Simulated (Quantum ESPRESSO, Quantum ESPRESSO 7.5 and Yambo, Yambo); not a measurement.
# InP (F-43m): G0W0 on several meshes in Yambo

Wanted: mesh dependence of G0W0 for InP (F-43m).

Calculated with Quantum ESPRESSO 7.5 and Yambo 5.3.0; PBE and many-body steps on it, plane waves.

The database entry behind the starting cell differs from later determinations by our own check (0.1 to 0.3 % short, probably kX units), so it need not match the best structure at ambient conditions.

## (1) The structure

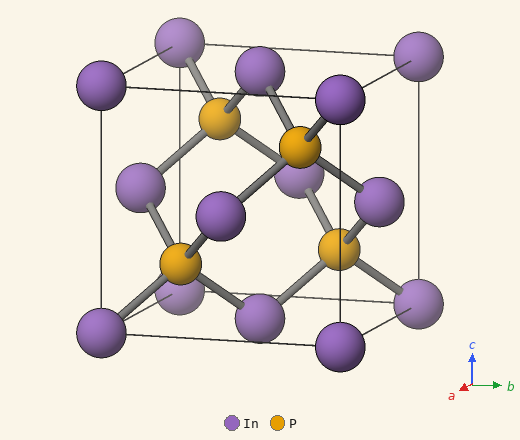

The cell as given, slightly off an axis (indium purple, phosphorus orange). This picture shows the conventional cell, with its axes. Bonds to atoms that aren't drawn are left out. Some periodic images of atoms are drawn too.

The cell and positions come from the Crystallography Open Database and are kept as given unless a step says otherwise.

## (2) Empty states on the mesh, 4×4×4 mesh, 606 bands

This step: Quantum ESPRESSO 7.5; DFT, PBE, plane waves, norm-conserving pseudopotentials.

The sums over transitions need many empty states on a uniform mesh; this step solves for them.

pw.in reads:

```
&control
  calculation = 'nscf'
  prefix = 'x'
  outdir = 'o'
  pseudo_dir = 'pseudo'
/
&system
  ibrav = 0
  nat = 2
  ntyp = 2
  ecutwfc = 80.0
  nbnd = 606
  force_symmorphic = .true.
/
&electrons
  conv_thr = 1e-9
  electron_maxstep = 80
  diago_full_acc = .true.
  diago_thr_init = 5e-6
/
ATOMIC_SPECIES
  In 114.82 In.upf
  P 30.974 P.upf
CELL_PARAMETERS angstrom
  -0.0000000000 2.9305000000 2.9305000000
  2.9305000000 -0.0000000000 2.9305000000
  2.9305000000 2.9305000000 -0.0000000000
ATOMIC_POSITIONS crystal
  In 0.0000000000 0.0000000000 0.0000000000
  P 0.2500000000 0.2500000000 0.2500000000
K_POINTS automatic
  4 4 4 0 0 0
```

Launch:

```console
$ OMP_NUM_THREADS=1 mpirun -n 8 pw.x -nk 4 -in pw.in > pw.out
```

The program printed:

```text
Program PWSCF v.7.5 starts

     This program is part of the open-source Quantum ESPRESSO suite
     for quantum simulation of materials; please cite
         "P. Giannozzi et al., J. Phys.:Condens. Matter 21 395502 (2009);
         "P. Giannozzi et al., J. Phys.:Condens. Matter 29 465901 (2017);
         "P. Giannozzi et al., J. Chem. Phys. 152 154105 (2020);
     in publications or presentations arising from this work. More details at

     Atomic positions and unit cell read from directory:
     o/x.save/

     Message from routine setup:
[...]
64.6026  66.9414  66.9414  66.9954  67.2391  67.2391  68.3617  69.0360
     [... 64 further rows ...]
   295.0109 295.2404 295.3750 295.3750 295.8446 295.8446 296.3179 296.3179
   296.3299 296.5334 296.6301 296.6301 296.6500 296.9680

          k = 0.3536 0.0000 0.0000 (  4088 PWs)   bands (ev):

     [... further k-points ...]

     highest occupied, lowest unoccupied level (ev):     8.3155    9.0235

     XML data file, pseudopotentials, collected wavefunctions

=------------------------------------------------------------------------------=
   JOB DONE.
=------------------------------------------------------------------------------=
```

Elapsed: 71 s, on 8 MPI ranks of Arm Neoverse V2, shared host; peak memory 1.7 GiB.

Numbers from this step:

```
gap                                                           : 0.7080 eV
k of the valence top                                          : 0, 0, 0
k of the conduction bottom                                    : 0, 0, 0
least direct gap                                              : 0.7080 eV
k points computed                                             : 8
lowest point of the top converged band, above the valence top : 287.3562 eV
```

On this mesh the gap is 0.708 eV.

The density comes from a self-consistent run that is not shown.

## (3) Conversion and set-up

This step: Yambo 5.3.0; conversion and set-up on PBE, plane waves, norm-conserving pseudopotentials.

The states are converted to the many-body program's format and the q mesh is built.

Launch:

```console
$ (cd o/x.save; p2y > p2y.log; mv SAVE ../..); yambo > setup.log
```

The program printed:

```text
 Yambo, version 5.3.0

 [02] CORE Variables Setup
 =========================

  [02.01] Unit cells
  ==================

  Cell kind             :  FCC
  Atoms in the cell     :  In  P
  number of In atoms    :  1
  number of P  atoms    :  1

  List of atomic masses
  Mass of In    :  114.8200
  Mass of P     :  30.97400

  List of atomic coordinates    : [cc]
  In1       :  0.000000  0.000000  0.000000  order 1
  P1       :  2.768921  2.768921  2.768921  order 2

  Alat factors          :  5.537842  5.537842  5.537842 [a.u.]
  Direct lattice volume :  339.6658 [a.u.]
[...]
==========================================

 IBZ Q-points                                      :   8
 BZ  Q-points                                      :   64

 K/Q-points units:
 rlu = crystal or reduced units; cc = cartesian coordinates; iku = interal k-units

 Q [1]          [rlu]:  0.000000  0.000000  0.000000
 Q [2]          [rlu]:  0.54193E-16  0.26437E-16  0.25000
 Q [3]          [rlu]: -0.10839E-15 -0.52875E-16 -0.50000
[...]
Q [7]          [rlu]: -0.17475E-18 -0.50000     -0.50000
 Q [8]          [rlu]:  0.250000 -0.500000 -0.250000

  [03.01] X indexes
  =================

   [03.01.01] Sigma indexes
   ========================

 [06] Game Over & Game summary
```

## (4) 4×4×4

G0W0 replaces the xc potential by the self-energy, built once from these orbitals. Only a window of levels is corrected, while the sums run over the empty bands that the input names.

This step: G0W0 on PBE, plane waves, norm-conserving pseudopotentials.

gw2.in reads:

```
HF_and_locXC
gw0
dyson
ppa
em1d
rim_cut
RandQpts= 1000000
RandGvec= 1 RL
EXXRLvcs= 80 Ry
VXCRLvcs= 320 Ry
Chimod= "HARTREE"
% BndsRnXp
 1 | 255 |
%
NGsBlkXp= 17 Ry
% LongDrXp
 1 | 1 | 1 |
%
% GbndRnge
 1 | 255 |
%
DysSolver= "n"
ExtendOut
PPAPntXp= 27.21138 eV
% QPkrange
 1 | 1 | 12 | 15 |
%
```

Launch:

```console
$ OMP_NUM_THREADS=1 mpirun -n 8 yambo -F gw2.in -J gw2 -C gw2 > gw2.log
```

The program printed:

```text
 Yambo, version 5.3.0

 [02] CORE Variables Setup
 =========================

  [... cell, symmetries and grids as in the set-up ...]

  [02.05] Energies & Occupations
  ==============================

  [X] === General ===
  [X] Electronic Temperature                        :  0.000000  0.000000 [eV K]
  [X] Bosonic    Temperature                        :  0.000000  0.000000 [eV K]
  [X] Finite Temperature mode                       : no
  [X] El. density                                   :  0.51656E+24 [cm-3]
  [X] Fermi Level                                   :  8.315509 [eV]

  [X] === Gaps and Widths ===
  [X] Conduction Band Min                           :  0.707977 [eV]
  [X] Valence Band Max                              :  0.000000 [eV]
  [X] Filled Bands                                  :  13
  [X] Empty Bands                                   :    14   606
  [X] Direct Gap                                    :  0.707977 [eV]
  [X] Direct Gap localized at k                     :  1
  [X] Indirect Gap                                  :  0.707977 [eV]
  [X] Indirect Gap between kpts                     :  1  1
  [X] Last valence band width                       :  2.910393 [eV]
  [X] 1st conduction band width                     :  3.584950 [eV]

 [03] Transferred momenta grid and indexing
 ==========================================

 IBZ Q-points                                      :   8
 BZ  Q-points                                      :   64

 K/Q-points units:
 rlu = crystal or reduced units; cc = cartesian coordinates; iku = interal k-units

 Q [1]          [rlu]:  0.000000  0.000000  0.000000
 Q [2]          [rlu]:  0.54193E-16  0.26437E-16  0.25000
 Q [3]          [rlu]: -0.10839E-15 -0.52875E-16 -0.50000
 Q [4]          [rlu]:  0.87374E-19  0.25000      0.25000
 Q [5]          [rlu]:  0.23853E-16  0.25000      0.50000
 Q [6]          [rlu]:  0.44978E-16  0.25000     -0.25000
 Q [7]          [rlu]: -0.17475E-18 -0.50000     -0.50000
 Q [8]          [rlu]:  0.250000 -0.500000 -0.250000

 [04] Coloumb potential Random Integration (RIM)
 ===============================================

  [04.01] RIM initialization
  ==========================

  * Diagonal components only detected *

  8 x (sBL volume)        :  0.091285 [a.u.]
  sBZ random points       :  1000000
  Points outside the sBZ  :   7999624
  RL volume               :  0.730277 [a.u.]
  Integrated volume       :  0.730312 [a.u.]

  [04.02] RIM integrals
  =====================

  Gamma point sphere radius             :  0.081674 [a.u.]
  Points outside the sphere             :   799635
  [Int_sBZ(q=0) 1/q^2]*(Vol_sBZ)^(-1/3) =:  7.763403
                                 should be <:  7.795600

  Summary of Coulomb integrals for non-metallic bands |Q|[au] RIM/Bare

  Q [1] 0.100000E-4 0.995870 * Q [2] 0.245646 1.064378
  Q [4] 0.283648 1.062979 * Q [6] 0.401138 1.025806
  Q [5] 0.470377 1.018843 * Q [3] 0.491292 1.016674
  Q [7] 0.567295 1.013309 * Q [8] 0.634256 1.010147

 [WARNING] [Xp] User bands 1-255 break level degeneracy

 [05] Dipoles
 ============

  [05.01] Setup: observables and procedures
  =========================================

 [06] Dynamic Dielectric Matrix (PPA)
 ====================================

 [SLK-Inversion]  Pools        :  2
 [SLK-Inversion]  BLACS grid   :  2  2

 [WR./gw2//ndb.pp]---------------------------------------------------------------
  Brillouin Zone Q/K grids (IBZ/BZ)                :    8   64    8   64
  RL vectors                                       :   5029 [WF]
  Coulomb cutoff potential                         : none
  Electronic Temperature                           :  0.000000 [K]
  Bosonic    Temperature                           :  0.000000 [K]
  PPA    diel. fun.  energies                      : Perdew, Burke & Ernzerhof(X)+Perdew, Burke & Ernzerhof(C)
  wavefunctions                                    : Perdew, Burke & Ernzerhof(X)+Perdew, Burke & Ernzerhof(C)
  Global Gauge                                     : length
  X matrix size                                    :   459
  X band range                                     :    1  255
  X e/h energy range                               : -1.000000 -1.000000 [eV]
  X Time ordering                                  : R
  X Hxc Kernel                                     : HARTREE
  X Drude frequency                                :  0.000000  0.000000
  X poles                                          :  100.0000 [o/o]
  RL vectors in the sum                            :   5029
  [r,Vnl] included                                 : yes
  Field direction                                  :  0.577350E-5  0.577350E-5  0.577350E-5
  BZ energy Double Grid                            : no
  BZ energy DbGd points                            : 0
  BZ Q point size factor                           : -1.000000
  X Optical Averaged directions                    : none

 [07] Local Exchange-Correlation + Non-Local Fock
 ================================================

 [VXC] Plane waves :   32743
 [EXS] Plane waves :   4279

 QP @ state[ 1 ] K range:  1  1
 QP @ state[ 1 ] b range:  12  15

 [xc] Functional : Perdew, Burke & Ernzerhof(X)+Perdew, Burke & Ernzerhof(C)
 [xc] LIBXC used to calculate xc functional
  PP Number of Atomic Species                      :  2
  NLCC RL compoments                               :   32743
  PP Number of Atomic Species                      :  2
  NLCC RL compoments                               :   32743

 [xc] E_xc :  -18.18792 [Ha]
      E_xc :  -36.37585 [Ry]

  Local XC kind (lXC) : Perdew, Burke & Ernzerhof(X)+Perdew, Burke & Ernzerhof(C)
  Non-Local XC kind (nlXC) : Hartree-Fock

  Corrections @ K [1] :  [eV]
 <12|nlXC|12> = -14.71825  0.57906E-17 <12|lXC|12> = -12.92330  0.18882E-15
 <13|nlXC|13> = -14.71825 -0.83069E-17 <13|lXC|13> = -12.92330  0.18882E-15
 <14|nlXC|14> = -7.794563  0.28413E-17 <14|lXC|14> = -11.72809 -0.54169E-19
 <15|nlXC|15> = -6.368251 -0.22836E-17 <15|lXC|15> = -10.79037 -0.81629E-19

 [08] Dyson equation: Newton solver
 ==================================

  [08.01] G0W0 (W PPA)
  ====================

  [  GW  ] Bands range     :    1  255
  [GW/PPA] G damping       :  0.100000 [eV]

  QP @ state[ 1 ] K range:  1  1
  QP @ state[ 1 ] b range:  12  15

   Sc/G bands                                       :    1  255
   Sc/G damping                                     :  0.100000 ev
   Sc bands terminator                              : no
   Sx RL components                                 :   4279

   QP @ state[ 1 ] K range                          :  1  1
   QP @ state[ 1 ] b range                          :  12  15
   GF energies kind                                 : Perdew, Burke & Ernzerhof(X)+Perdew, Burke & Ernzerhof(C)
   GF WF`s kind                                     : Perdew, Burke & Ernzerhof(X)+Perdew, Burke & Ernzerhof(C)
   Xs energies kind                                 : Perdew, Burke & Ernzerhof(X)+Perdew, Burke & Ernzerhof(C)
   Xs WF`s kind                                     : Perdew, Burke & Ernzerhof(X)+Perdew, Burke & Ernzerhof(C)

 [11] Game Over & Game summary
```

Numbers from this step:

| Quantity | Value |
| --- | --- |
| G0W0 gap on the points computed | 1.409 eV |
| starting gap on the mesh | 0.7080 eV |
| k of the valence top | 0, 0, 0 |
| k of the conduction bottom | 0, 0, 0 |
| least direct G0W0 gap on the computed points | 1.409 eV |
| Z at the valence top | 0.7804 |
| Z at the conduction bottom | 0.7939 |

The gap on the mesh goes from 0.71 eV to 1.41 eV, a correction of +0.70 eV.

## (5) Empty states on the mesh, 2×2×2 mesh, 255 bands

This step: Quantum ESPRESSO 7.5; DFT, PBE, plane waves, norm-conserving pseudopotentials.

pw.in, as its differences from that of step 2:

```diff
@@ -11,3 +11,3 @@
   ecutwfc = 80.0
-  nbnd = 606
+  nbnd = 255
   force_symmorphic = .true.
@@ -31,2 +31,2 @@
 K_POINTS automatic
-  4 4 4 0 0 0
+  2 2 2 0 0 0
```

Launch:

```console
$ OMP_NUM_THREADS=1 mpirun -n 8 pw.x -nk 4 -in pw.in > pw.out
```

The program printed:

```text
[banner, memory and clock lines left out]
Program PWSCF v.7.5 starts

     Atomic positions and unit cell read from directory:
     o/x.save/

     Message from routine setup:
     using ibrav=0 with symmetry is DISCOURAGED, use correct ibrav instead

     Message from routine divide_et_impera:
     suboptimal parallelization: some nodes have no k-points

     bravais-lattice index     =            0
     lattice parameter (alat)  =       7.8317  a.u.
     unit-cell volume          =     339.6658 (a.u.)^3
     number of atoms/cell      =            2
[...]
k =-0.3536-0.3536 0.3536 (  4092 PWs)   bands (ev):

[...]
[... 20 further rows ...]
[...]
160.1254 160.5558 160.5558 160.7458 161.1870 161.1870 161.4021

          k =-0.7071 0.0000 0.0000 (  4088 PWs)   bands (ev):

[...]
64.7971  67.7257  67.7257  67.9079  68.5090  70.1449  70.5969  71.1918
     [... 20 further rows ...]
   158.5117 158.9286 158.9286 159.5647 160.1230 160.1230 161.5365 161.8593
   162.2159 162.2159 162.6904 162.8056 163.0336 163.0336 163.6951

     highest occupied, lowest unoccupied level (ev):     8.3155    9.0235

     XML data file, pseudopotentials, collected wavefunctions
```

Elapsed: 7.6 s, on 8 MPI ranks; peak memory 0.67 GiB; 57 s of CPU time.

This step gave:

| Property | Result |
| --- | --- |
| gap | 0.7080 eV |
| k of the valence top | 0, 0, 0 |
| k of the conduction bottom | 0, 0, 0 |
| least direct gap | 0.7080 eV |
| k points computed | 3 |
| lowest point of the top converged band, above the valence top | 150.1243 eV |

On this mesh the gap is 0.708 eV.

(Part 1 of 2 ends here.)

[Paths, hosts, dates, memory and timing lines, banners, echoed tables and standing remarks are left out of the program output.]

[Logs are printed without paths, hosts, clocks, repeated set-up lines and the standing remarks that a program may print on its own settings, such as how far it seeks lower states.]

[Runs of the session that timed out or met a known fault of the program may be left out.]

[Hosts, paths, dates, database ids (printed as entryN), source tags and the programs' standing remarks are cut or masked in the printed files.]
